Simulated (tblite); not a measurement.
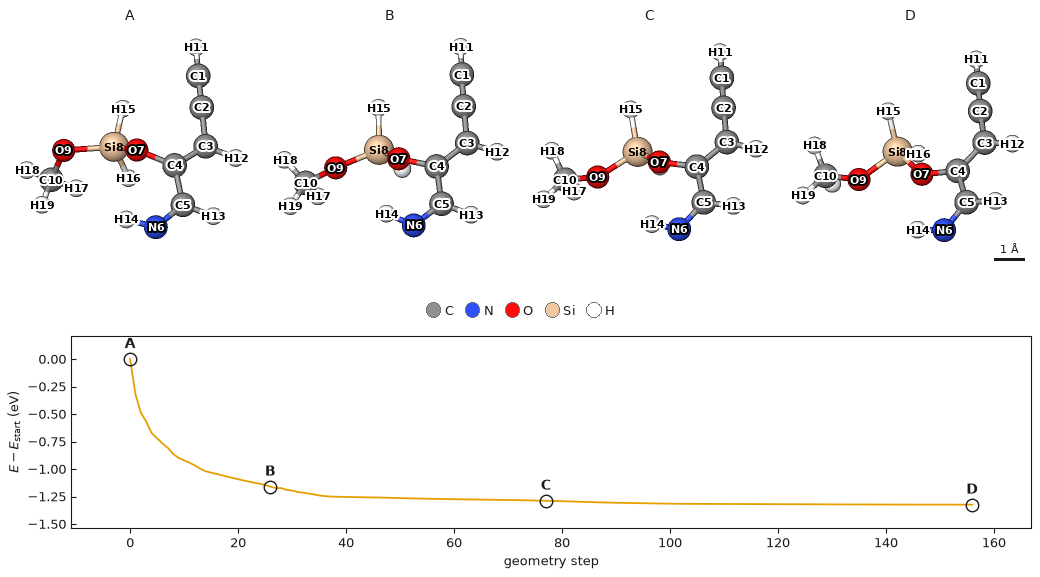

Frames of a relaxation of C6H9NO2Si, marked on the history of the run. The picture is a ball-and-stick view, seen at a tilt.

Method: tblite, GFN2-xTB geometry optimisation, gas phase. 

Question: What happens along the run?

Answer: The energy falls by 1.324 eV in 156 geometry steps. O9 moves most after the best rigid fit: 1.13 Å. By element the largest moves are O 1.13 Å, H 1.05 Å, C 0.45 Å, N 0.37 Å, Si 0.23 Å. Near-neighbour distances that change, for instance: O7–Si8 1.731 → 1.617 Å, Si8–O9 1.717 → 1.614 Å, C4–O7 1.384 → 1.337 Å, C2–C3 1.443 → 1.400 Å. Among the angles between lasting bonds that change: Si8–O9–C10 108.1° → 126.5°, C4–O7–Si8 119.5° → 136.0°, O7–Si8–O9 112.5° → 97.0°. Among other motions, groups turn about O9–C10 by about 80°, C4–O7 by about 65°, Si8–O9 by about 50°. The run took 1.5 s on 1 thread of Arm Neoverse V1, with other jobs on the host. From step 0 to 26: O and H atoms move most (0.72 Å), energy −1.160 eV. From step 26 to 77: H atoms move most (0.48 Å), energy −0.128 eV. From step 77 to 156: H15 moves most (0.54 Å), energy −0.035 eV.

```tsv
step	E − E(0), eV
0	0.0000
1	-0.3230
2	-0.4895
3	-0.5705
4	-0.6738
5	-0.7205
6	-0.7679
7	-0.8080
8	-0.8642
9	-0.8992
10	-0.9217
18	-1.0696
25	-1.1458
33	-1.2227
41	-1.2544
48	-1.2617
56	-1.2713
64	-1.2768
71	-1.2814
79	-1.2908
87	-1.3024
95	-1.3109
102	-1.3161
110	-1.3175
118	-1.3193
125	-1.3203
133	-1.3218
141	-1.3228
148	-1.3234
156	-1.3239
```
